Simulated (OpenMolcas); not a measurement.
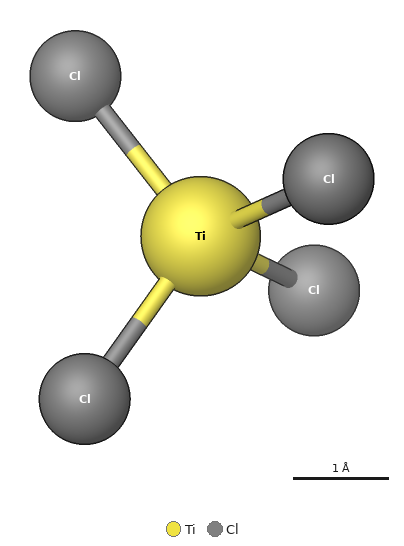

*The structure (ball-and-stick view, seen at a tilt). Sticks mark near contacts.*

Single-point calculation, with input and output: TiCl$_{4}$ (charge −1) (part 1 of 2)

The run: single-point calculation of TiCl$_{4}$, charge −1, multiplicity 2. Method and program: CASPT2/ANO-RCC-VDZP, DKH2 (OpenMolcas 26.06).

The geometry comes from this level: GFN2-xTB.

Input
```
&gateway
  coord
  5
  angstrom
  Ti       0.000470      -0.001740      -0.000250
  Cl       0.010000      -0.015210       2.202360
  Cl       2.072750       0.010340      -0.743180
  Cl      -1.046260       1.801470      -0.717280
  Cl      -1.036960      -1.794860      -0.741650
  basis=ANO-RCC-VDZP
  group=NoSym
  ricd

&seward

&rasscf
  fileorb=$CurrDir/step2.RasOrb
  spin=2
  nactel=1 0 0
  inactive=45
  ras2=5
  orblisting=Nothing
  orbappear=Compact

&caspt2
  ipea=0
  imaginary=0.1
```

Machine: 1 thread of Arm Neoverse V2, 24 GiB of memory available, shared host.

Launched with:
```bash
export MOLCAS_MEM=1860
pymolcas step7.inp > step7.log
```

Log
```
--- Start Module: gateway ---

                                              &GATEWAY

                       available to each process: 1.9 GB of memory, 1 thread

++    Symmetry information:
      ---------------------

                    Character Table for C1

                             E
                    a        1  x, y, xy, Rz, z, xz, Ry, yz, Rx, I
--

++    Basis set information:
      ----------------------

      Basis set label: TI.ANO-RCC...5S4P2D1F.

      Electronic valence basis set:
      ------------------
      Associated Effective Charge  22.000000 au
      Associated Actual Charge     22.000000 au
      Nuclear Model: Point charge

      Shell  nPrim  nBasis  Cartesian Spherical Contaminant
         s      21       5        X
         p      15       4        X
         d      10       2                 X
         f       6       1                 X

      Basis set label: CL.ANO-RCC...4S3P1D.

      Electronic valence basis set:
      ------------------
      Associated Effective Charge  17.000000 au
      Associated Actual Charge     17.000000 au
      Nuclear Model: Point charge

      Shell  nPrim  nBasis  Cartesian Spherical Contaminant
         s      17       4        X
         p      12       3        X
         d       5       1                 X
--

++    Molecular structure info:
      -------------------------

                    ************************************************
                    **** Cartesian Coordinates / bohr, angstrom ****
                    ************************************************

     Center  Label                x              y              z                     x              y              z
        1      TI1              0.000888      -0.003288      -0.000472              0.000470      -0.001740      -0.000250
        2      CL2              0.018897      -0.028743       4.161857              0.010000      -0.015210       2.202360
        3      CL3              3.916930       0.019540      -1.404407              2.072750       0.010340      -0.743180
        4      CL4             -1.977145       3.404285      -1.355463             -1.046260       1.801470      -0.717280
        5      CL5             -1.959570      -3.391794      -1.401515             -1.036960      -1.794860      -0.741650

                    ***************************************
                    *    InterNuclear Distances / bohr    *
                    ***************************************

               1 TI1           2 CL2           3 CL3           4 CL4           5 CL5
    1 TI1      0.000000
    2 CL2      4.162446        0.000000
    3 CL3      4.160160        6.795608        0.000000
    4 CL4      4.166553        6.797844        6.796985        0.000000
    5 CL5      4.157919        6.795260        6.794885        6.796258        0.000000

                    *******************************************
                    *    InterNuclear Distances / angstrom    *
                    *******************************************

               1 TI1           2 CL2           3 CL3           4 CL4           5 CL5
    1 TI1      0.000000
    2 CL2      2.202672        0.000000
    3 CL3      2.201462        3.596081        0.000000
    4 CL4      2.204845        3.597264        3.596810        0.000000
    5 CL5      2.200276        3.595897        3.595698        3.596425        0.000000
--

            Nuclear Potential Energy            614.60750731 au

--- Stop Module: gateway /rc=_RC_ALL_IS_WELL_ ---
--- Module gateway spent 3 seconds ---

--- Start Module: seward ---

                                              &SEWARD

                       available to each process: 1.9 GB of memory, 1 thread

               SEWARD will generate:
                  Multipole Moment integrals up to order  2
                  Kinetic Energy integrals
                  Nuclear Attraction integrals (point charge)
                  One-Electron Hamiltonian integrals
                  Velocity integrals
                  Relativistic Douglas-Kroll-Hess integrals:
                    - Parametrization         : EXP
                    - DKH order of Hamiltonian: 2
                    - DKH order of Properties : 0
                         - multipole moment operators
                         - electric potential operators
                         - contact operators
                  Orbital angular momentum around (  0.0001  -0.0002  -0.0000 )
                  Velocity quadrupole around (  0.0001  -0.0002  -0.0000 )
                  Atomic mean-field integrals
                  RI decomposed two-electron repulsion integrals stored Cholesky style
                   - acCD auxiliary basis
                   - CD Threshold:   1.00E-04

                   Integrals are discarded if absolute value <: 1.00E-14
                   Integral cutoff threshold is set to       <: 1.00E-16

            Nuclear Potential Energy            614.60750731 au

      Basis set specifications :
      Symmetry species         a
      Basis functions          106

--- Stop Module: seward /rc=_RC_ALL_IS_WELL_ ---
--- Module seward spent 5 seconds ---

--- Start Module: rasscf ---

                                              &RASSCF

                       available to each process: 1.9 GB of memory, 1 thread

      Header of the ONEINT file:
      --------------------------

      OrdInt status: non-squared

      Cartesian coordinates in angstrom:
      -----------------------------------------------------
      No.  Label        X            Y            Z
      -----------------------------------------------------
       1   TI1        0.00047000  -0.00174000  -0.00025000
       2   CL2        0.01000000  -0.01521000   2.20236000
       3   CL3        2.07275000   0.01034000  -0.74318000
       4   CL4       -1.04626000   1.80147000  -0.71728000
       5   CL5       -1.03696000  -1.79486000  -0.74165000
      -----------------------------------------------------
      Nuclear repulsion energy =  614.60750731

++    Wave function specifications:
      -----------------------------

      Number of closed shell electrons          90
      Number of electrons in active shells       1
      Max number of holes in RAS1 space          0
      Max nr of electrons in RAS3 space          0
      Number of inactive orbitals               45
      Number of active orbitals                  5
      Number of secondary orbitals              56
      Spin quantum number                      0.5
      State symmetry                             1
--

++    Orbital specifications:
      -----------------------

      Symmetry species                           1
                                                 a
      Frozen orbitals                            0
      Inactive orbitals                         45
      Active orbitals                            5
      RAS1 orbitals                              0
      RAS2 orbitals                              5
      RAS3 orbitals                              0
      Secondary orbitals                        56
      Deleted orbitals                           0
      Number of basis functions                106
--

++    CI expansion specifications:
      ----------------------------

      Number of CSFs                             5
      Number of determinants                     5
      Number of root(s) required                 1
      Root chosen for geometry opt.              1
      CI root used                               1

      highest root included in the CI            1
      max. size of the explicit Hamiltonian      5
--

++    Optimization specifications:
      ----------------------------

      RASSCF algorithm: LK RI/DF
      Maximum number of macro iterations       200
      Maximum number of SX iterations          100
      Threshold for RASSCF energy            1.000E-08
      Threshold for max MO rotation          1.000E-01
      Threshold for max BLB element          1.000E-04
      Level shift parameter                  5.000E-01
      Make Quasi-Newton update
--

      The MO-coefficients are taken from the file:
      step2.RasOrb
      Title: RASSCF average (pseudo-natural) orbitals

      Total molecular charge   -1.00

      ************************************************************************************************************************
      *                                            Wave function control section                                             *
      ************************************************************************************************************************

                                         RASSCF iterations: Energy and convergence statistics
                                         ----------------------------------------------------

          iter iter root      energy       change     param      element    value   shift minimum  type update hh:mm:ss
 Nr of preliminary CI iterations:   1
      Total energies have been shifted. Add                -2000.00 au
        1   1   15    1  -696.86137476    0.00E+00   9.13E-03   27 102 1  3.79E-02*  0.26   0.00    SX    NO    0:00:00
        2   1   16    1  -696.86399131   -2.62E-03*  1.11E-02   28 104 1  8.28E-03*  0.25   0.00    SX    NO    0:00:00
        3   1   15    1  -696.86426566   -2.74E-04*  2.72E-03   28 101 1 -3.76E-03*  0.25   0.00    SX    NO    0:00:00
        4   1   15    1  -696.86434814   -8.25E-05*  2.07E-03   36  48 1  1.99E-03*  0.25   0.00    SX    NO    0:00:00
        5   1   13    1  -696.86437740   -2.93E-05* -3.93E-03   28 101 1 -2.35E-03*  0.25   1.47    QN   YES    0:00:00
        6   1   15    1  -696.86441080   -3.34E-05* -1.61E-03   28 101 1  3.34E-03*  0.25   0.78    QN   YES    0:00:00
        7   1   11    1  -696.86440915    1.66E-06* -6.67E-04   28 101 1 -4.49E-03*  0.25   0.41    LS   YES    0:00:00
        8   1   12    1  -696.86441239   -3.24E-06*  6.78E-04   28 101 1 -1.44E-03*  0.25   1.08    QN   YES    0:00:00
        9   1   12    1  -696.86441767   -5.28E-06*  1.89E-03   28 101 1 -1.72E-03*  0.25   1.52    QN   YES    0:00:00
       10   1   12    1  -696.86442813   -1.05E-05* -4.28E-04   26  46 1 -5.34E-04*  0.25   0.92    QN   YES    0:00:00
       11   1   10    1  -696.86442802    1.12E-07* -5.24E-04   28 101 1 -2.33E-03*  0.25   0.37    QN   YES    0:00:00
       12   1   10    1  -696.86442932   -1.30E-06* -1.48E-04   28 101 1 -1.55E-03*  0.25   1.21    QN   YES    0:00:00
       13   1   10    1  -696.86443084   -1.52E-06*  1.27E-03   28 101 1 -1.42E-03*  0.25   1.47    QN   YES    0:00:00
       14   1   10    1  -696.86443697   -6.13E-06*  8.88E-04   28 101 1  2.64E-03*  0.25   0.76    QN   YES    0:00:00
       15   1   10    1  -696.86443432    2.65E-06*  3.94E-04   28 101 1 -3.02E-03*  0.25   0.37    LS   YES    0:00:00
       16   1   10    1  -696.86443611   -1.79E-06*  6.22E-05   28 101 1  9.77E-05   0.25   0.78    QN   YES    0:00:00
       17   1   10    1  -696.86443609    1.60E-08*  9.21E-05   28 101 1 -7.88E-04*  0.25   0.29    QN   YES    0:00:00
       18   1   10    1  -696.86443616   -6.79E-08* -2.40E-05   28 101 1 -6.98E-04*  0.25   2.50    QN   YES    0:00:00
       19   1    9    1  -696.86443627   -1.04E-07*  1.58E-04   28 101 1 -5.95E-04*  0.25   1.94    QN   YES    0:00:00
       20   1    9    1  -696.86443671   -4.47E-07* -6.77E-05   29 101 1  1.03E-04*  0.25   1.06    QN   YES    0:00:00
       21   1    8    1  -696.86443683   -1.19E-07* -1.07E-03   28 101 1 -2.84E-04*  0.25   1.26    QN   YES    0:00:00
       22   1   13    1  -696.86443391    2.92E-06* -6.06E-04   29 101 1 -7.54E-04*  0.25   0.19    LS   YES    0:00:00
       23   1   12    1  -696.86443654   -2.63E-06*  9.18E-05   28 101 1 -9.45E-04*  0.25   1.32    QN   YES    0:00:00
       24   1   12    1  -696.86443620    3.45E-07*  9.64E-05   28 101 1 -7.12E-04*  0.25  -0.50    LS   YES    0:00:00
       25   1   11    1  -696.86443656   -3.59E-07*  2.07E-04   35  50 1 -2.19E-04*  0.25   1.51    QN   YES    0:00:00
       26   1   10    1  -696.86443705   -4.92E-07*  1.96E-04   28 101 1 -2.56E-04*  0.25   1.54    QN   YES    0:00:00
       27   1    9    1  -696.86443717   -1.21E-07* -5.87E-05   28 101 1  6.69E-05   0.25   0.77    QN   YES    0:00:00
       28   1    8    1  -696.86443718   -7.86E-09   1.52E-05   28 101 1 -1.24E-04*  0.25   0.61    QN   YES    0:00:00
       29   1    6    1  -696.86443718   -7.73E-09   1.08E-05   28 101 1 -5.40E-05   0.25   1.48    QN   YES    0:00:00
      Convergence after 29 iterations
       30   1    6    1  -696.86443719   -4.75E-09   1.08E-05   28 101 1 -4.96E-05   0.25   1.48    QN   YES    0:00:00
```

The OpenMolcas run behind this (5 atoms in its input) took 26 s (wall time) on one thread of Arm Neoverse V2. The machine was shared, so the time is rough.
